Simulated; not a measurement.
# Electrostatic potential of a monolayer of 1T-PdTe₂

A monolayer of 1T-PdTe₂ between vacuum on both sides (LDA, 12 × 12 k-points in the plane). The curve is the electrostatic potential energy of an electron, averaged over planes parallel to the surface; zero is the valence edge.

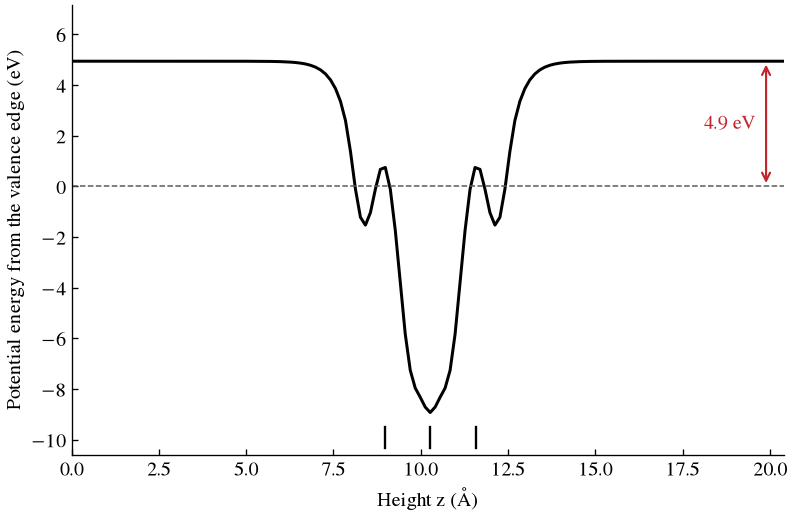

Away from the layers the potential is flat, and its height above the valence edge is the ionisation energy: 4.9 eV on both faces. The ticks at the foot mark the three atomic layers, 2.6 Å from the first to the last. Near the atoms the curve depends on how their cores are smoothed; only its flat parts count here. LDA puts the valence edge too high as a rule, so measured ionisation energies tend to be larger. Whether such a sheet can be made isn't tested here.

Values given without a source come from calculations.

Measured cost: 66 s on 2 threads of Arm Neoverse N1, shared host (SCF, bands and DOS, LDA, Te2Pd, 3 atoms, k-mesh 12×12×1, cutoff 420 eV).
